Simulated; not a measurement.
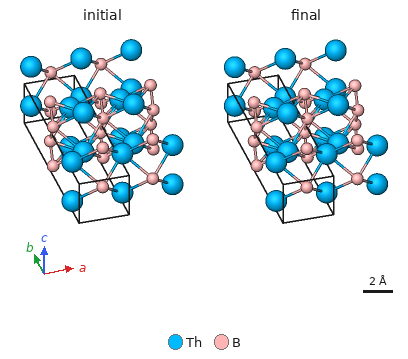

The structure of crystalline ThB (built on the CrB type) before (left) and after (right) a relaxation, at one scale.

The picture is a ball-and-stick view of the conventional cell (2 times the calculation's cell), repeated 2 × 1 × 2 with one cell outlined, seen from a free direction. Lengths and directions refer to the drawn axes.

Theory: DFT LDA, scalar-relativistic, plane waves, PAW.

Input
```yaml
crystal:
  lattice:
    - [1.8111571061, -6.552605768, 0.0]
    - [1.8111571061, 6.552605768, 0.0]
    - [0.0, 0.0, 3.2484452637]
  atoms:
    - { symbol: Th, position: [0.8768253193, 0.1231746807, 0.25] }
    - { symbol: Th, position: [0.1231746807, 0.8768253193, 0.75] }
    - { symbol: B, position: [0.5262271418, 0.4737728582, 0.25] }
    - { symbol: B, position: [0.4737728582, 0.5262271418, 0.75] }
basis:
  ecutwfc: 420
  ecutrho_ratio: 4
kpoints:
  mp_grid: { grid: [10, 10, 10] }
hamiltonian:
  xc: lda
scf:
  occupations: { method: gaussian, width: 0.05 }
output:
  forces: true
  stress: true
  eigenvalues: true
relax:
  f_tol: 0.01
  max_steps: 40
  cell: { stress_tol: 0.1, fix: [volume] }
```

Q: Describe what moved and what it gained.

A: The largest moves relative to the cell, 0.012 Å, are those of Th1 and Th2. Th2 goes along −b. Largest moves by element: Th 0.012 Å, B 0.003 Å. The drawn cell changes at constant volume: a 3.622 → 3.649 Å (+0.7 %), b 13.105 → 13.195 Å (+0.7 %), c 3.248 → 3.203 Å (−1.4 %). Near-neighbour distances that change, for instance: Th1–Th1 3.248 → 3.203 Å, Th1–B3 2.667 → 2.692 Å, B3–B4 1.764 → 1.742 Å, Th1–B4 2.745 → 2.751 Å. The space group stays Cmcm (No. 63). The energy falls by 3.1 meV per atom in 3 accepted moves (5 points after the start). Largest force component: 0.18 eV/Å at the start, 0.0024 eV/Å at the end. Pressure: −0.23 GPa at the start and −0.42 GPa at the end. The line search rejected the trial step at point 1 of the run. The SCF was repeated once at an unchanged geometry on a basis and grid sized afresh for the cell, which shifted the energy by less than 0.05 meV per atom at most. The run took about 4 core-minutes on a shared host.
